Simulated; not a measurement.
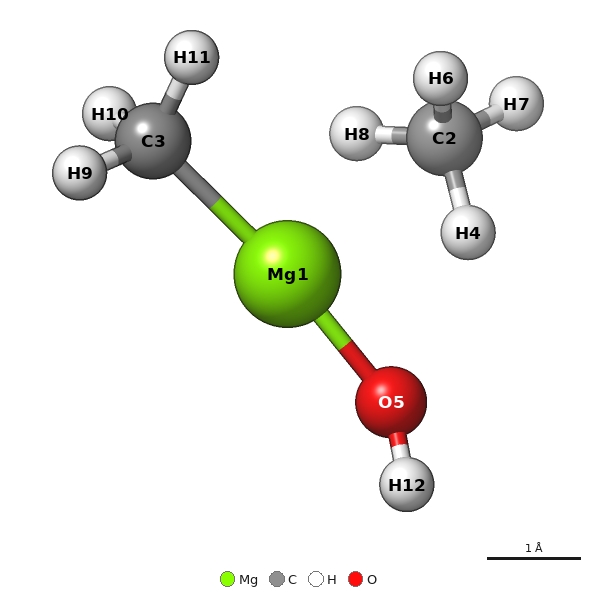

The computed structure is the end point of a PBE0-D4/def2-TZVP optimisation.

Which atoms are bonded, and how long are the bonds?

| bond | length (Å) |
| --- | --- |
| Mg1–C3 | 2.077 |
| Mg1–O5 | 1.795 |
| C2–H4 | 1.095 |
| C2–H6 | 1.092 |
| C2–H7 | 1.090 |
| C2–H8 | 1.092 |
| C3–H9 | 1.094 |
| C3–H10 | 1.095 |
| C3–H11 | 1.095 |
| O5–H12 | 0.950 |

Time and hardware: the PBE0-D4/def2-TZVP run behind this (12 atoms in its input) needed 47 s (wall time) on 4 threads of Intel Xeon Platinum 8375C. The host was shared, so the time is rough. The program was a development build.
